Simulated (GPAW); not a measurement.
# Eigenchannels: Ge chain with a Si atom on top of one atom

The transmission of a Ge chain with a Si atom on top of one atom is taken apart here into eigenchannels, independent ways through the junction (PBE in GPAW, DZP basis). They are numbered by size at each energy, so that one number can stand for different waves at different energies. The atoms stand where they were built, without relaxation. Both spins are treated alike.

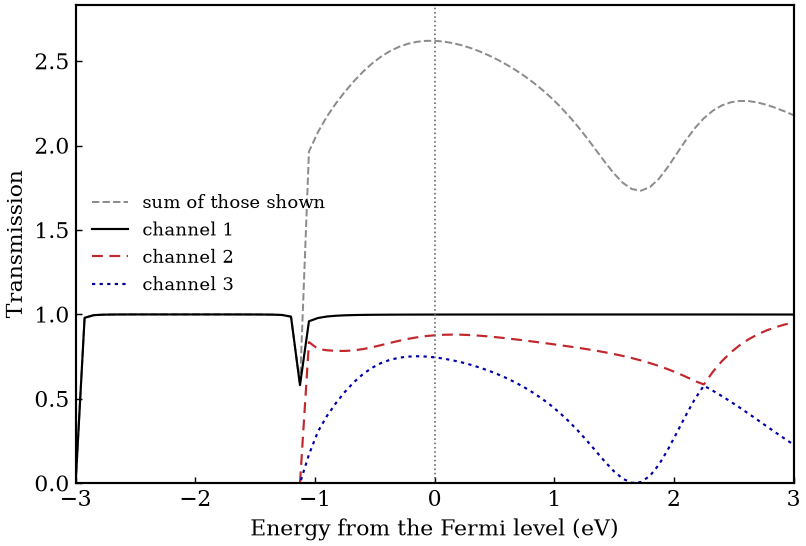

At the Fermi level channel 1, channel 2 and channel 3 pass 1.00, 0.88 and 0.75 of an electron wave for each spin. In this window channel 2 passes more than a tenth only from −1.05 eV on. The leads are straight, evenly spaced chains, which a free chain of such atoms needn't be.

Unless a measurement is named, the values are calculated.

Cost of the run (GPAW, transmission, PBE, LCAO, SiGe11, 12 atoms, k-mesh 1×1×3, basis dzp, transverse mesh 1×1): 25 s of wall time on 2 threads of Arm Neoverse V2, shared host.
